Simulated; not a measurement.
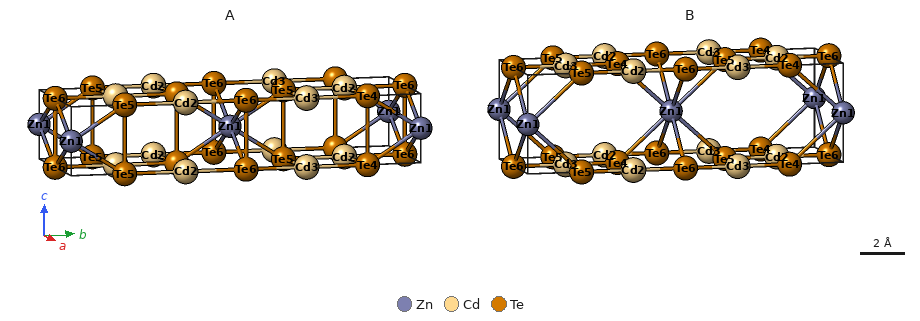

Two geometries of a crystal of ZnCd2Te3 (built on the SrCu2O3-65 type type), drawn at one scale. One is the start of a relaxation, the other its converged end. Style: ball-and-stick. Shown: the conventional cell (2 times the calculation's cell), slightly off an axis. Lengths and directions refer to the drawn axes.

The calculation used DFT, PBEsol, plane waves, PAW. Set-up: plane-wave cutoff 420 eV; k-point mesh 4 × 4 × 4; occupations fermi dirac; smearing width 0.03 eV; no spin polarisation; cell and atoms relaxed; force threshold 0.01 eV/Å; at most 120 steps.

Question: Which of the two is the end point?

Answer: Structure A is the relaxed one. The energy falls by 4.116 eV per cell of the calculation in 12 accepted moves (15 points after the start). The largest force component goes from 2.2 to 0.0027 eV/Å. The pressure goes from 13.37 to 0.01 GPa. The line search rejected the trial step at point 9 of the run. At 2 points the geometry stayed and the basis and grid were re-selected for the new cell (energy shift of 6.3 meV per cell of the calculation at most each time). The largest moves relative to the cell, 0.29 Å, are those of Te4 and Te5. Te4 goes along +b. By element the largest moves are Te 0.29 Å, Cd 0.13 Å. Zn stays in place. Cell: a 5.185 → 5.798 Å (+11.8 %), b 15.107 → 16.746 Å (+10.8 %), c 4.625 → 3.223 Å (−30.3 %). Volume −13.6 %. Near-neighbour distances that change, for instance: Te4–Te4 4.625 → 3.223 Å, Te4–Te5 3.539 → 4.362 Å, Zn1–Te4 3.459 → 3.022 Å, Cd2–Te5 2.485 → 2.919 Å. Bond angles that change, for instance: Te4–Cd2–Te4 176.6° → 166.6°, Cd2–Te4–Cd2 176.6° → 166.6°, Te4–Cd2–Te5 88.3° → 96.7°. The space group stays Cmmm (No. 65). Cost: 110 s on 2 threads of Arm Neoverse V2, on a shared host, peak memory 0.59 GiB.
